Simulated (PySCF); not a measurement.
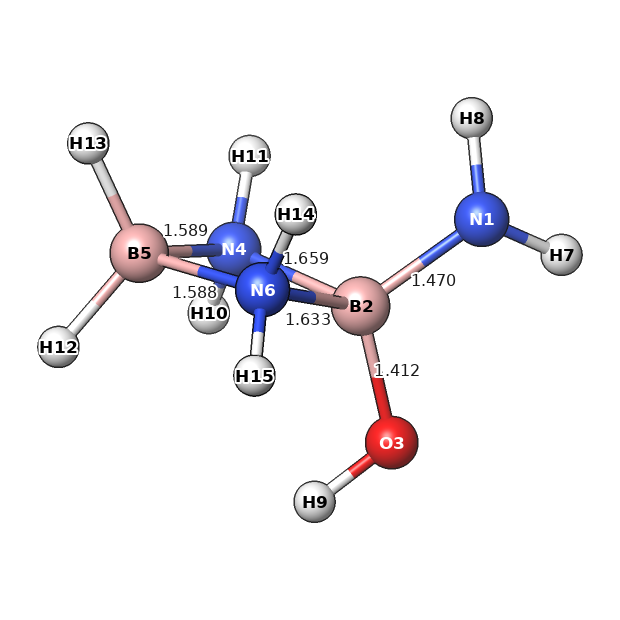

Bond lengths are marked in Å; every bond is drawn as one stick. The computed structure is the end point of a PBE0-D3(BJ)/def2-SVP optimisation. No frequency run is at hand to confirm it as a minimum.

**Which of the marked bonds are single, double, triple or aromatic?**

N1–B2 single; B2–O3 single; B2–N4 single; B2–N6 single; N4–B5 single; B5–N6 single. This is one Lewis structure.

**Write the SMILES.**

N[B-]1(O)[NH2+][BH2-][NH2+]1

Cost: the PBE0-D3(BJ)/def2-SVP geometry optimisation behind this (15 atoms in its input) took 23 s (wall time) on one thread (processor not recorded).
